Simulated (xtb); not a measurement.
**quartet C3H5O2 at GFN1-xTB**

Aim: the solvation energy at fixed shape (GBSA, toluene) of quartet C3H5O2 at GFN1-xTB, from 2 runs. 

The calculation is run with xtb 6.7.1 later snapshot.

## 1. The molecule

C3H5O2 has 10 atoms, charge 0, and is taken as a quartet. As SMILES of the parent species, `[CH2]COC=O`. The coordinates come from a GFN2-xTB relaxation. This is one conformer, not always the lowest. That shape belongs to the parent species and isn't relaxed for this state.

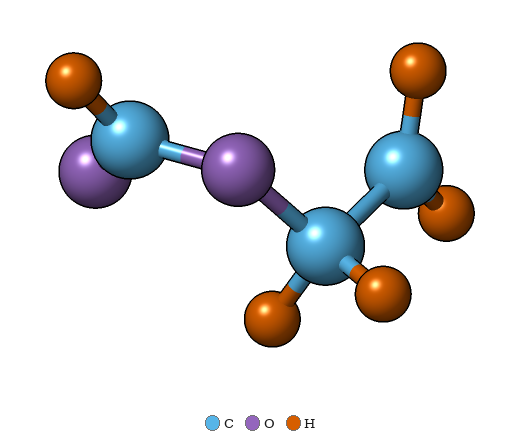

The structure, seen from a chosen angle (carbon blue, oxygen purple, hydrogen orange).

## 2. A single-point energy at GFN1-xTB

detailed.inp reads:

```
$chrg 0
$spin 3
$end
```

struc.xyz reads:

```xyz
10

C      0.40635     1.03358     0.99992
C     -0.56657     0.59774    -0.01044
O      0.04869    -0.13240    -1.08521
C      0.26361    -1.41895    -0.88160
O     -0.02070    -2.05220     0.09033
H      1.44138     1.13282     0.73956
H      0.08281     1.25118     1.99610
H     -1.35059    -0.02277     0.44475
H     -1.05290     1.45015    -0.51312
H      0.74793    -1.83914    -1.78029
```

On the command line:

```bash
$ xtb struc.xyz --gfn 1 --scc --input detailed.inp | tee out.txt
```

Output (excerpt; [...] marks lines left out):

```text
* xtb version 6.7.1
[...]
          :  # basis functions                  30          :
[...]
          :  # electrons                        29          :
[...]
          :  Hamiltonian                  GFN1-xTB          :
[...]
          :  net charge                          0          :
          :  unpaired electrons                  3          :
[...]
   *** convergence criteria satisfied after 11 iterations ***
[...]
         ::                     SUMMARY                     ::
         :::::::::::::::::::::::::::::::::::::::::::::::::::::
         :: total energy             -18.121400579627 Eh    ::
         :: gradient norm              0.229377802279 Eh/a0 ::
         :: HOMO-LUMO gap              2.611746906001 eV    ::
         ::.................................................::
         :: SCC energy               -18.288645313686 Eh    ::
         :: -> electrostatic           0.066885846209 Eh    ::
         :: repulsion energy           0.169967700598 Eh    ::
         :: dispersion energy         -0.002722966540 Eh    ::
         :: halogen bond corr.         0.000000000000 Eh    ::
         :: add. restraining           0.000000000000 Eh    ::
         :: total charge               0.000000000437 e     ::
         :::::::::::::::::::::::::::::::::::::::::::::::::::::
[...]
        16        1.0000           -0.2296676              -6.2496 (HOMO)
        17                         -0.1336877              -3.6378 (LUMO)
[...]
     #   Z sym  total        # sym  WBO       # sym  WBO       # sym  WBO
 ---------------------------------------------------------------------------
     1   6      3.169 --     2      1.088     7      0.982     6      0.975
     2   6      3.894 --     1      1.088     8      0.938     9      0.923
                             3      0.890
     3   8      2.101 --     4      1.015     2      0.890     5      0.101
     4   6      3.252 --     5      1.505     3      1.015    10      0.702
     5   8      1.841 --     4      1.505    10      0.161     3      0.101
     6   1      1.002 --     1      0.975
     7   1      1.002 --     1      0.982
     8   1      1.009 --     2      0.938
     9   1      1.017 --     2      0.923
    10   1      0.930 --     4      0.702     5      0.161
 ---------------------------------------------------------------------------
[...]
          | TOTAL ENERGY              -18.121400579627 Eh   |
          | GRADIENT NORM               0.229377802279 Eh/α |
          | HOMO-LUMO GAP               2.611746906001 eV   |
           -------------------------------------------------
[...]
```

Standard error:

```text
normal termination of xtb
```

Wall time 0.034 s (1 thread of Arm Neoverse N1, shared host).

## 3. A single-point energy at GFN1-xTB (GBSA toluene)

mol.xyz reads:

```xyz
10

C      0.406350     1.033580     0.999920
C     -0.566570     0.597740    -0.010440
O      0.048690    -0.132400    -1.085210
C      0.263610    -1.418950    -0.881600
O     -0.020700    -2.052200     0.090330
H      1.441380     1.132820     0.739560
H      0.082810     1.251180     1.996100
H     -1.350590    -0.022770     0.444750
H     -1.052900     1.450150    -0.513120
H      0.747930    -1.839140    -1.780290
```

On the command line:

```bash
$ xtb mol.xyz --scc --gbsa toluene --gfn 1 --uhf 3 | tee xtb.out
```

Output (excerpt; [...] marks lines left out):

```text
* xtb version 6.7.1
[...]
      * Solvation model:               GBSA
        Solvent                        toluene
[...]
        Solvent mass                       9.2140E+01 g/mol
[...]
          :  # basis functions                  30          :
[...]
          :  # electrons                        29          :
[...]
          :  Hamiltonian                  GFN1-xTB          :
[...]
          :  net charge                          0          :
          :  unpaired electrons                  3          :
[...]
   *** convergence criteria satisfied after 11 iterations ***
[...]
         ::                     SUMMARY                     ::
         :::::::::::::::::::::::::::::::::::::::::::::::::::::
         :: total energy             -18.129031731262 Eh    ::
         :: w/o Gsasa/hb/shift       -18.127147506937 Eh    ::
         :: gradient norm              0.231952000147 Eh/a0 ::
         :: HOMO-LUMO gap              2.775002742542 eV    ::
         ::.................................................::
         :: SCC energy               -18.296276465321 Eh    ::
         :: -> electrostatic           0.073384938039 Eh    ::
         :: -> Gsolv                  -0.008097737275 Eh    ::
         ::    -> Gelec               -0.006213512949 Eh    ::
         ::    -> Gsasa               -0.006112997322 Eh    ::
         ::    -> Ghb                  0.000000000000 Eh    ::
         ::    -> Gshift               0.004228772997 Eh    ::
         :: repulsion energy           0.169967700598 Eh    ::
         :: dispersion energy         -0.002722966540 Eh    ::
         :: halogen bond corr.         0.000000000000 Eh    ::
[...]
        16        1.0000           -0.2351561              -6.3989 (HOMO)
        17                         -0.1331766              -3.6239 (LUMO)
[...]
          | TOTAL ENERGY              -18.129031731262 Eh   |
          | GRADIENT NORM               0.231952000147 Eh/α |
          | HOMO-LUMO GAP               2.775002742542 eV   |
           -------------------------------------------------
[...]
```

Standard error:

```text
normal termination of xtb
```

Run time: 0.034 s. Hardware: 1 thread of Arm Neoverse N1, shared host.

## 4. Results

At GFN1-xTB:

| quantity | value |
| --- | --- |
| gas phase: total energy | -18.12140 Eh |
| gas phase: dipole moment | 2.02 D |
| gas phase: HOMO energy (partly filled) | -6.25 eV |
| gas phase: LUMO energy | -3.64 eV |
| gas phase: dispersion energy | -7.15 kJ/mol |
| GBSA, toluene: total energy | -18.12903 Eh |
| GBSA, toluene: dipole moment | 2.32 D |
| GBSA, toluene: HOMO energy (partly filled) | -6.40 eV |
| GBSA, toluene: LUMO energy | -3.62 eV |
| GBSA, toluene: dispersion energy | -7.15 kJ/mol |
| GBSA, toluene: solvent term in the energy | -21.3 kJ/mol |
| energy change from gas to solvent at fixed shape | -0.208 eV |

The solvent model (GBSA, toluene) lowers the energy by 0.21 eV (−20.0 kJ/mol) at the same shape. Mulliken charges (GBSA, toluene) run from -0.45 on O5 to +0.36 on C4.
